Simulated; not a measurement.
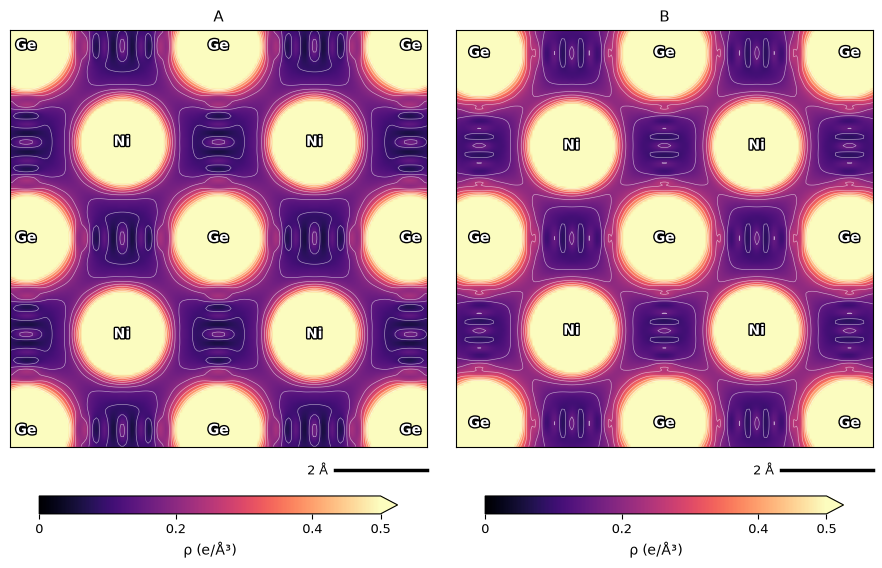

NiGe3. The valence pseudo-density of two cells that differ in size, on the (001) plane of each (indices in the axes of the calculation cell), at one length scale and on one colour scale; one has 16.4 and the other 18.4 Å³ an atom.

Computed with an electronic-structure code, DFT PBE, scalar-relativistic, plane waves, PAW.

The density is the valence pseudo-density of a PAW calculation; it isn't the true density close to the nuclei.

The larger cell:

```yaml
crystal:
  lattice:
    - [4.19052, 0.00000, 0.00000]
    - [0.00000, 4.19052, 0.00000]
    - [0.00000, 0.00000, 4.19052]
  atoms:
    - { symbol: Ge, position: [0.00000, 0.50000, 0.50000] }
    - { symbol: Ge, position: [0.50000, 0.00000, 0.50000] }
    - { symbol: Ge, position: [0.50000, 0.50000, 0.00000] }
    - { symbol: Ni, position: [0.00000, 0.00000, 0.00000] }
```

The smaller cell: a = 4.035 Å, b = 4.035 Å, c = 4.035 Å, α = 90.00°, β = 90.00°, γ = 90.00°.

Which is the denser cell? Describe the effect of the change.

Panel B is the smaller cell, by 11 % in volume. From the larger cell to the smaller, the shortest Ni–Ge contact goes from 2.96 to 2.85 Å, and the density at its midpoint from 0.17 to 0.21 e/Å³; the pressure goes from −7 to 0.0 GPa.

Wall times with 4 atoms in the input: PBE single point, 4.4 s on one thread of Intel Xeon 6975P-C (Granite Rapids); PBE cell relaxation, 27 s on one thread of Arm Neoverse V1. Launch command: `dft run input.yaml --threads 1 --pin off --max-ram 2560MiB --backend cpu --events-out ev --progress --plain --runs-dir out`. Each time covers all that its run computed. The hosts were shared, and the program was a development build.
